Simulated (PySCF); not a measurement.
# C3H7F (SMILES CCCF) at 6 levels

Wanted: a comparison of 6 runs (HF/3-21G, BHLYP/6-31G*, PBE0/6-31G*, SVWN5/6-31G*, r2SCAN/6-31G*, wB97M-V/6-31G*) of C3H7F. The job is set up through a Python script.

The calculation is run with PySCF 2.14.0.

3 further runs of the same task are left out: 1 that didn't finish, 2 set aside as unsound or not needed.

### 1 The structure to begin with

C3H7F: 11 atoms, total charge 0, spin state singlet. SMILES: `CCCF`. The shape is that of a PBE0-D4/def2-TZVP optimisation. This is one conformer, not always the lowest.

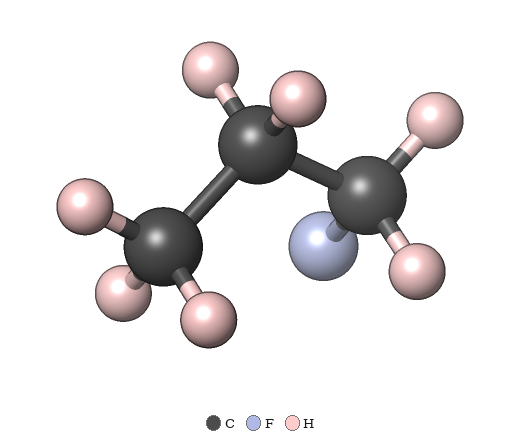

The structure, seen from a chosen angle (carbon dark grey, fluorine light blue, hydrogen pink).

### 2 A single-point energy at HF/3-21G (run 1)

Input file calc.py:

```python
from pyscf import gto, scf

mol = gto.M(
    atom='''
C     -0.547321     2.353503    -0.290886
C      0.891365    -0.084830    -0.761767
C      0.015930    -2.237398     0.884637
F     -2.490149    -2.814369     0.377152
H     -2.564604     2.093401    -0.632907
H      0.118372     3.863658    -1.528845
H     -0.314583     2.988942     1.661882
H      0.714921    -0.655376    -2.742427
H      2.913013     0.187555    -0.403967
H      0.138290    -1.745899     2.892245
H      1.124765    -3.949206     0.544903
''',
    spin=0,
    basis='3-21g',
    max_memory=1860,
    charge=0,
    verbose=3,
    unit='bohr',
)

hf = scf.RHF(mol)
hf.conv_tol = 1e-10
hf.kernel()
if not hf.converged:
    hf = hf.newton().run(hf.mo_coeff, hf.mo_occ)

energy = hf.e_tot
print('Final energy', energy)
```

Command:

```console
$ OMP_NUM_THREADS=1 python calc.py
```

Standard output:

```text
converged SCF energy = -215.928451090716
Final energy -215.92845109071598
```

It took 0.87 s on 1 thread of Arm Neoverse V1, shared host; peak memory 0.11 GiB.

### 3 The energy at BHLYP/6-31G(d) (spherical functions) (run 2)

Input file run.py:

```python
from pyscf import gto, dft

system = gto.M(
    atom='''
C       -0.289630       1.245420      -0.153930
C        0.471690      -0.044890      -0.403110
C        0.008430      -1.183980       0.468130
F       -1.317730      -1.489300       0.199580
H       -1.357130       1.107780      -0.334920
H        0.062640       2.044560      -0.809030
H       -0.166470       1.581680       0.879430
H        0.378320      -0.346810      -1.451230
H        1.541500       0.099250      -0.213770
H        0.073180      -0.923890       1.530510
H        0.595200      -2.089830       0.288350
''',
    max_memory=1860,
    charge=0,
    verbose=4,
    basis='6-31g*',
)

mf = dft.RKS(system)
mf.xc = 'bhandhlyp'
mf.grids.level = 5
mf.conv_tol = 1e-10
mf.kernel()
if not mf.converged:
    mf = mf.newton().run(mf.mo_coeff, mf.mo_occ)

energy = mf.e_tot
print(f'total energy: {energy:.8f} hartree')
```

Command:

```console
$ OMP_NUM_THREADS=1 python run.py
```

Standard output:

```text
PySCF version 2.14.0

[... 79 lines left out ...]
converged SCF energy = -218.250446442904
total energy: -218.25044644 hartree
```

It took 17 s on 1 thread of Arm Neoverse V1, shared host; peak memory 0.36 GiB.

Run 3 isn't shown in full; the table further down has it.

### 4 A single-point energy at SVWN5/6-31G(d) (spherical functions) (run 4)

Input file job.py:

```python
from pyscf import gto, dft

system = gto.Mole()
system.atom = '''
C   -0.289630   1.245420  -0.153930
C    0.471690  -0.044890  -0.403110
C    0.008430  -1.183980   0.468130
F   -1.317730  -1.489300   0.199580
H   -1.357130   1.107780  -0.334920
H    0.062640   2.044560  -0.809030
H   -0.166470   1.581680   0.879430
H    0.378320  -0.346810  -1.451230
H    1.541500   0.099250  -0.213770
H    0.073180  -0.923890   1.530510
H    0.595200  -2.089830   0.288350
'''
system.basis = '6-31g*'
system.charge = 0
system.max_memory = 1860
system.verbose = 3
system.build()

mf = dft.RKS(system)
mf.xc = 'svwn'
mf.conv_tol = 1e-10
mf.grids.level = 5
mf.kernel()
if not mf.converged:
    mf = mf.newton().run(mf.mo_coeff, mf.mo_occ)

e_tot = mf.e_tot
print('E(%s) = %.9f' % ('SVWN5', e_tot))
```

Command:

```console
$ OMP_NUM_THREADS=1 python job.py
```

Standard output:

```text
converged SCF energy = -216.583794251884
E(SVWN5) = -216.583794252
```

Run time: 11 s. Hardware: 1 thread of Arm Neoverse V1, shared host; peak memory 0.24 GiB.

Run 5 isn't shown in full; the table further down has it.

### 5 The energy at wB97M-V/6-31G(d) (spherical functions) (run 6)

Input file mol.xyz:

```xyz
11
C3H7F
C     -0.289630     1.245420    -0.153930
C      0.471690    -0.044890    -0.403110
C      0.008430    -1.183980     0.468130
F     -1.317730    -1.489300     0.199580
H     -1.357130     1.107780    -0.334920
H      0.062640     2.044560    -0.809030
H     -0.166470     1.581680     0.879430
H      0.378320    -0.346810    -1.451230
H      1.541500     0.099250    -0.213770
H      0.073180    -0.923890     1.530510
H      0.595200    -2.089830     0.288350
```

Input file calc.py:

```python
# CCCF
from pyscf import gto, dft

mol = gto.M(
    atom='mol.xyz',
    basis='6-31g*',
    spin=0,
    verbose=3,
    charge=0,
    max_memory=1860,
)

calc0 = dft.RKS(mol, xc='wb97m-v')
calc0.conv_tol = 1e-10
calc0.grids.level = 5
calc0.nlcgrids.level = 1
calc0.kernel()
if not calc0.converged:
    calc0 = calc0.newton().run(calc0.mo_coeff, calc0.mo_occ)

energy = calc0.e_tot
print('E = %.10f Eh' % energy)
```

Command:

```console
$ OMP_NUM_THREADS=1 python calc.py
```

Standard output:

```text
converged SCF energy = -218.260443777638
E = -218.2604437776 Eh
```

Wall time 99 s (1 thread of Arm Neoverse V1, shared host); peak memory 0.4 GiB.

### 6 The series

| run | level | integration grid | nlc grid | energy (Eh) | dipole moment (D) | HOMO energy (eV) | LUMO energy (eV) | wall time |
| --- | --- | --- | --- | --- | --- | --- | --- | --- |
| 1 | HF/3-21G | – | – | -215.928451 | 2.12 | -12.90 | 7.14 | 0.87 s |
| 2 | BHLYP/6-31G* (spherical functions) | 5 | – | -218.250446 | 1.79 | -10.58 | 3.82 | 17 s |
| 3 | PBE0/6-31G* (spherical functions) | 5 | – | -218.121291 | 1.67 | -8.94 | 2.95 | 16 s |
| 4 | SVWN5/6-31G* (spherical functions) | 5 | – | -216.583794 | 1.57 | -7.18 | 1.77 | 11 s |
| 5 | r2SCAN/6-31G* (spherical functions) | 5 | – | -218.238454 | 1.63 | -7.60 | 2.47 | 32 s |
| 6 | wB97M-V/6-31G* (spherical functions) | 5 | 1 | -218.260444 | 1.65 | -11.31 | 4.91 | 99 s |

### 7 Summary of results

```
            quantity          value
 run 6: total energy  -218.26044 Eh
run 6: dipole moment         1.65 D
  run 6: HOMO energy      -11.31 eV
  run 6: LUMO energy        4.91 eV
run 6: HOMO–LUMO gap       16.21 eV
```

In words: The dipole moment (its size) runs from 1.57 D (SVWN5/6-31G*) to 2.12 D (HF/3-21G). The two ends differ in method and basis. The HOMO–LUMO gap runs from 8.94 eV (SVWN5/6-31G*) to 20.04 eV (HF/3-21G). Totals of different functionals can't be ranked against each other. All runs together took 2.9 min, the longest 99 s.
